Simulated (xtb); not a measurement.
## Geometry relaxation, with input and output: C₄H₆Si (part 1 of 4)

System: C₄H₆Si.
Method: GFN2-xTB (xtb 6.7.1).

The atoms were displaced at random from an optimised geometry.

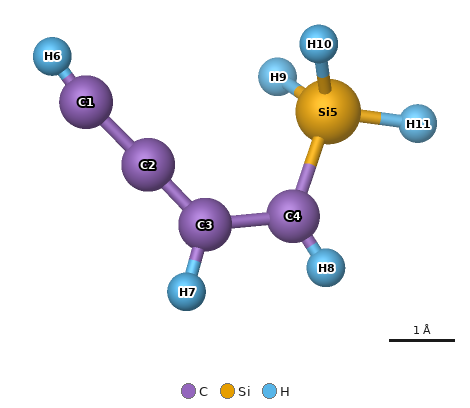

Figure 1. The structure as given in the input (ball-and-stick view, seen at a tilt; atoms are numbered from 1 in the order of the input).

Input file (struc.tmol)
```
$coord
      0.811467295176      3.864282054986      2.862216982881  c
      0.998191133550      1.328269595738      2.307563468042  c
      1.402157887211     -1.008962572460      1.803894764045  c
      0.605071407844     -2.342447812302     -0.402095924798  c
     -1.540580325840     -0.680981706270     -2.669729479826  si
      0.503857676609      5.499254200751      3.005533812172  h
      2.336608558577     -2.233731868353      3.221075973947  h
      0.902419813554     -4.114028259617     -0.426794645247  h
     -3.835614909675      0.496941278993     -1.651771811013  h
     -0.002910178232      1.538879572328     -3.741147500705  h
     -2.079284552187     -2.506967368712     -4.621703182997  h
$end
```

Run on 1 thread of Intel Xeon @ 2.50GHz (Skylake/Cascade Lake), 160 GiB of memory available, shared host.

Run as:
```bash
xtb struc.tmol -o vtight -u 0 --gfn2 | tee struc.out
```

The program's output
```
* xtb version 6.7.1
   ID    Z sym.   atoms
    1    6 c      1-4
    2   14 si     5
    3    1 h      6-11

           -------------------------------------------------
          |                Calculation Setup                |
           -------------------------------------------------

          program call               : xtb struc.tmol -o vtight -u 0 --gfn2
          coordinate file            : struc.tmol
          omp threads                :                     1

           -------------------------------------------------
          |                 G F N 2 - x T B                 |
           -------------------------------------------------

      * Hamiltonian:
        H0-scaling (s, p, d)           1.850000    2.230000    2.230000
        zeta-weighting                 0.500000
      * Dispersion:
        s8                             2.700000
        a1                             0.520000
        a2                             5.000000
        s9                             5.000000
      * Repulsion:
        kExp                           1.500000    1.000000
        rExp                           1.000000
      * Coulomb:
        alpha                          2.000000
        third order                    shell-resolved
        anisotropic                    true
        a3                             3.000000
        a5                             4.000000
        cn-shift                       1.200000
        cn-exp                         4.000000
        max-rad                        5.000000

          ...................................................
          :                      SETUP                      :
          :.................................................:
          :  # basis functions                  32          :
          :  # atomic orbitals                  31          :
          :  # shells                           17          :
          :  # electrons                        26          :
          :  max. iterations                   250          :
          :  Hamiltonian                  GFN2-xTB          :
          :  restarted?                      false          :
          :  GBSA solvation                  false          :
          :  PC potential                    false          :
          :  electronic temp.          300.0000000     K    :
          :  accuracy                    1.0000000          :
          :  -> integral cutoff          0.2500000E+02      :
          :  -> integral neglect         0.1000000E-07      :
          :  -> SCF convergence          0.1000000E-05 Eh   :
          :  -> wf. convergence          0.1000000E-03 e    :
          :  Broyden damping             0.4000000          :
          :  net charge                          0          :
          :  unpaired electrons                  0          :
          ...................................................

 iter      E             dE          RMSdq      gap      omega  full diag
   1    -13.3825134 -0.133825E+02  0.775E+00    2.39       0.0  T
   2    -13.4317058 -0.491923E-01  0.422E+00    2.28       1.0  T
   3    -13.3740310  0.576748E-01  0.314E+00    2.40       1.0  T
   4    -13.4334383 -0.594073E-01  0.134E+00    2.33       1.0  T
   5    -13.4328171  0.621229E-03  0.113E+00    2.33       1.0  T
   6    -13.4389278 -0.611071E-02  0.787E-01    2.33       1.0  T
   7    -13.4443629 -0.543512E-02  0.168E-01    2.32       1.0  T
   8    -13.4444329 -0.699604E-04  0.659E-02    2.32       1.0  T
   9    -13.4444354 -0.246206E-05  0.204E-02    2.32       1.5  T
  10    -13.4444372 -0.181834E-05  0.738E-03    2.32       4.1  T
  11    -13.4444373 -0.117762E-06  0.250E-03    2.32      12.1  T
  12    -13.4444373 -0.117478E-07  0.103E-03    2.32      29.2  T
  13    -13.4444373 -0.182479E-08  0.261E-04    2.32     115.7  T
  14    -13.4444373 -0.183395E-09  0.458E-05    2.32     658.8  T

   *** convergence criteria satisfied after 14 iterations ***

         #    Occupation            Energy/Eh            Energy/eV
      -------------------------------------------------------------
         1        2.0000           -0.7104581             -19.3325
       ...           ...                  ...                  ...
         7        2.0000           -0.4719551             -12.8426
         8        2.0000           -0.4533851             -12.3372
         9        2.0000           -0.4239009             -11.5349
        10        2.0000           -0.4156691             -11.3109
        11        2.0000           -0.4053040             -11.0289
        12        2.0000           -0.3817619             -10.3883
        13        2.0000           -0.3683624             -10.0237 (HOMO)
        14                         -0.2832695              -7.7082 (LUMO)
        15                         -0.2175928              -5.9210
        16                         -0.1733105              -4.7160
        17                         -0.1602538              -4.3607
        18                         -0.1509033              -4.1063
       ...                                ...                  ...
        31                          1.1684437              31.7950
      -------------------------------------------------------------
                  HL-Gap            0.0850929 Eh            2.3155 eV
             Fermi-level           -0.3258159 Eh           -8.8659 eV

 SCC (total)                   0 d,  0 h,  0 min,  0.009 sec
 SCC setup                      ...        0 min,  0.000 sec (  1.047%)
 Dispersion                     ...        0 min,  0.000 sec (  0.708%)
 classical contributions        ...        0 min,  0.000 sec (  0.205%)
 integral evaluation            ...        0 min,  0.001 sec ( 12.122%)
 iterations                     ...        0 min,  0.005 sec ( 57.322%)
 molecular gradient             ...        0 min,  0.002 sec ( 27.436%)
 printout                       ...        0 min,  0.000 sec (  1.026%)

         :::::::::::::::::::::::::::::::::::::::::::::::::::::
         ::                     SUMMARY                     ::
         :::::::::::::::::::::::::::::::::::::::::::::::::::::
         :: total energy             -13.135846543941 Eh    ::
         :: gradient norm              0.615939301704 Eh/a0 ::
         :: HOMO-LUMO gap              2.315495683063 eV    ::
         ::.................................................::
         :: SCC energy               -13.444427940382 Eh    ::
         :: -> isotropic ES            0.012332745736 Eh    ::
         :: -> anisotropic ES          0.003353997541 Eh    ::
         :: -> anisotropic XC          0.014997593198 Eh    ::
         :: -> dispersion             -0.007138787369 Eh    ::
         :: repulsion energy           0.308581396441 Eh    ::
         :: add. restraining           0.000000000000 Eh    ::
         :: total charge               0.000000000000 e     ::
         :::::::::::::::::::::::::::::::::::::::::::::::::::::

      -----------------------------------------------------------
     |                   =====================                   |
     |                        A N C O P T                        |
     |                   =====================                   |
     |               Approximate Normal Coordinate               |
     |                Rational Function Optimizer                |
      -----------------------------------------------------------
      -----------------------------------------------------------
     |                   =====================                   |
     |                        A N C O P T                        |
     |                   =====================                   |
     |               Approximate Normal Coordinate               |
     |                Rational Function Optimizer                |
      -----------------------------------------------------------

          ...................................................
          :                      SETUP                      :
          :.................................................:
          :   optimization level         verytight          :
          :   max. optcycles                   220          :
          :   ANC micro-cycles                  20          :
          :   degrees of freedom                27          :
          :.................................................:
          :   RF solver                   davidson          :
          :   write xtbopt.log                true          :
          :   linear?                        false          :
          :   energy convergence         0.1000000E-06 Eh   :
          :   grad. convergence          0.2000000E-03 Eh/α :
          :   maxmium RF displ.          1.0000000          :
          :   Hlow (freq-cutoff)         0.1000000E-01      :
          :   Hmax (freq-cutoff)         5.0000000          :
          :   S6 in model hess.         20.0000000          :
          ...................................................

generating ANC from exact Hessian ...
Using Lindh-Hessian (1995)
 Shifting diagonal of input Hessian by    9.6999400605928942E-003
 Lowest  eigenvalues of input Hessian
    0.000000    0.000000    0.000000    0.000000    0.000000    0.000000
    0.010000    0.010646    0.011349    0.014814    0.017207    0.023201
    0.024915    0.028876    0.033745    0.036351    0.045685    0.094659
 Highest eigenvalues
    0.666698    0.850264    1.471525    1.476939    1.779435    2.443942

........................................................................
.............................. CYCLE    1 ..............................
........................................................................

 iter      E             dE          RMSdq      gap      omega  full diag
   1    -13.4444373 -0.134444E+02  0.133E-05    2.32       0.0  T
   2    -13.4444373  0.817124E-13  0.952E-06    2.32    3167.8  T
   3    -13.4444373  0.172307E-12  0.913E-06    2.32    3302.7  T
     SCC iter.                  ...        0 min,  0.001 sec
     gradient                   ...        0 min,  0.002 sec
 * total energy  :   -13.1358465 Eh     change       -0.1092459E-11 Eh
   gradient norm :     0.6159391 Eh/α   predicted     0.0000000E+00 (-100.00%)
   displ. norm   :     0.2860926 α      lambda       -0.1637180E+00
   maximum displ.:     0.2145317 α      in ANC's #27, #24, #25, ...

........................................................................
.............................. CYCLE    2 ..............................
........................................................................

 iter      E             dE          RMSdq      gap      omega  full diag
   1    -13.5179347 -0.135179E+02  0.703E-01    3.23       0.0  T
   2    -13.5178420  0.926553E-04  0.382E-01    3.23       1.0  T
   3    -13.5168014  0.104068E-02  0.440E-01    3.22       1.0  T
   4    -13.5182344 -0.143304E-02  0.766E-02    3.23       1.0  T
   5    -13.5182661 -0.316888E-04  0.424E-02    3.23       1.0  T
   6    -13.5182741 -0.801519E-05  0.202E-02    3.23       1.5  T
   7    -13.5182747 -0.609215E-06  0.840E-03    3.23       3.6  T
   8    -13.5182748 -0.251533E-07  0.173E-03    3.23      17.5  T
   9    -13.5182748 -0.117772E-08  0.624E-04    3.23      48.3  T
  10    -13.5182748 -0.155867E-08  0.286E-04    3.23     105.3  T
     SCC iter.                  ...        0 min,  0.003 sec
     gradient                   ...        0 min,  0.002 sec
 * total energy  :   -13.2312496 Eh     change       -0.9540301E-01 Eh
   gradient norm :     0.1267604 Eh/α   predicted    -0.8855905E-01 (  -7.17%)
   displ. norm   :     0.2397472 α      lambda       -0.1244256E-01
   maximum displ.:     0.1111129 α      in ANC's #6, #9, #12, ...

........................................................................
.............................. CYCLE    3 ..............................
........................................................................

 iter      E             dE          RMSdq      gap      omega  full diag
   1    -13.5333623 -0.135334E+02  0.722E-01    3.66       0.0  T
   2    -13.5333806 -0.183574E-04  0.465E-01    3.65       1.0  T
   3    -13.5327204  0.660214E-03  0.289E-01    3.65       1.0  T
   4    -13.5334451 -0.724665E-03  0.526E-02    3.65       1.0  T
   5    -13.5334431  0.201839E-05  0.261E-02    3.65       1.2  T
   6    -13.5334448 -0.173886E-05  0.166E-02    3.65       1.8  T
   7    -13.5334472 -0.239508E-05  0.335E-03    3.65       9.0  T
   8    -13.5334472 -0.744591E-08  0.111E-03    3.65      27.1  T
   9    -13.5334472 -0.206742E-08  0.506E-04    3.65      59.6  T
  10    -13.5334472 -0.723244E-10  0.806E-05    3.65     373.9  T
     SCC iter.                  ...        0 min,  0.003 sec
     gradient                   ...        0 min,  0.002 sec
 * total energy  :   -13.2380921 Eh     change       -0.6842529E-02 Eh
   gradient norm :     0.0365169 Eh/α   predicted    -0.6578870E-02 (  -3.85%)
   displ. norm   :     0.2058194 α      lambda       -0.2761053E-02
   maximum displ.:     0.1008160 α      in ANC's #1, #2, #9, ...

........................................................................
.............................. CYCLE    4 ..............................
........................................................................

 iter      E             dE          RMSdq      gap      omega  full diag
   1    -13.5213451 -0.135213E+02  0.496E-01    3.71       0.0  T
   2    -13.5213536 -0.846837E-05  0.320E-01    3.70       1.0  T
   3    -13.5211617  0.191908E-03  0.147E-01    3.70       1.0  T
   4    -13.5213658 -0.204162E-03  0.393E-02    3.70       1.0  T
   5    -13.5213604  0.543667E-05  0.310E-02    3.70       1.0  T
   6    -13.5213678 -0.742446E-05  0.875E-03    3.70       3.4  T
   7    -13.5213682 -0.381056E-06  0.192E-03    3.70      15.7  T
   8    -13.5213682 -0.248168E-08  0.752E-04    3.70      40.1  T
   9    -13.5213682 -0.319488E-09  0.373E-04    3.70      80.8  T
     SCC iter.                  ...        0 min,  0.003 sec
     gradient                   ...        0 min,  0.002 sec
 * total energy  :   -13.2387847 Eh     change       -0.6926563E-03 Eh
   gradient norm :     0.0206302 Eh/α   predicted    -0.1439007E-02 ( 107.75%)
   displ. norm   :     0.2056882 α      lambda       -0.1454645E-02
   maximum displ.:     0.1541671 α      in ANC's #1, #2, #3, ...

........................................................................
.............................. CYCLE    5 ..............................
........................................................................
```

Time and hardware: the xtb run behind this (11 atoms in its input) took 0.17 s on one thread of Intel Xeon Platinum 8259CL (Skylake/Cascade Lake). The machine was shared, so the time is rough.
